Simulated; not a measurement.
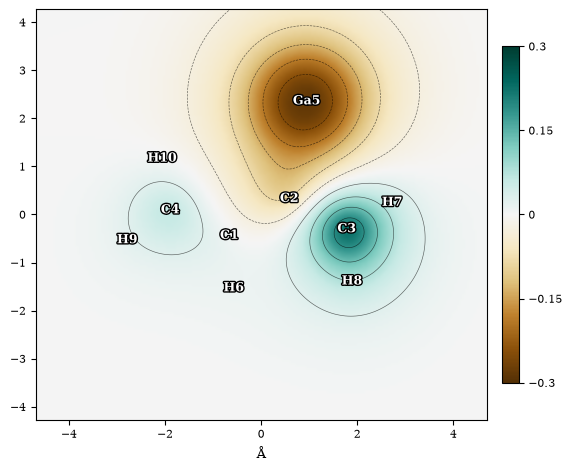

The picture shows: C4H5Ga. One frontier orbital on a plane 0.8 Å above the molecular plane (values in Å⁻³ᐟ²; the overall sign is arbitrary).

Geometry: B3LYP/6-31G*.

Method: isolated molecule in a Gaussian basis; Kohn-Sham density functional theory, functional PBE0.

```xyz
10

C     1.4421    0.2389   -0.2693
C     0.0722   -0.0710    0.1449
C    -0.8070    0.9208    0.4068
C     2.3864   -0.6714   -0.5493
Ga   -0.9012   -1.8646    0.4435
H     1.7047    1.2987   -0.3536
H    -1.8372    0.7202    0.7182
H    -0.5613    1.9842    0.3292
H     3.3883   -0.3817   -0.8524
H     2.1926   -1.7409   -0.4856
```

**Which orbital is it: HOMO or LUMO?**

The LUMO, at −1.55 eV. It lies mainly on Ga5 (about 75 %), C3 (about 10 %) and C2 (about 5 %); it changes sign across the molecular plane (π type); π-antibonding (a node) across C2–C3.

The run behind this (10 atoms in its input) took 7.2 s of wall time on 2 threads of Intel Xeon Platinum 8488C (Sapphire Rapids). The host was shared, so the time is rough. The program was a development build.
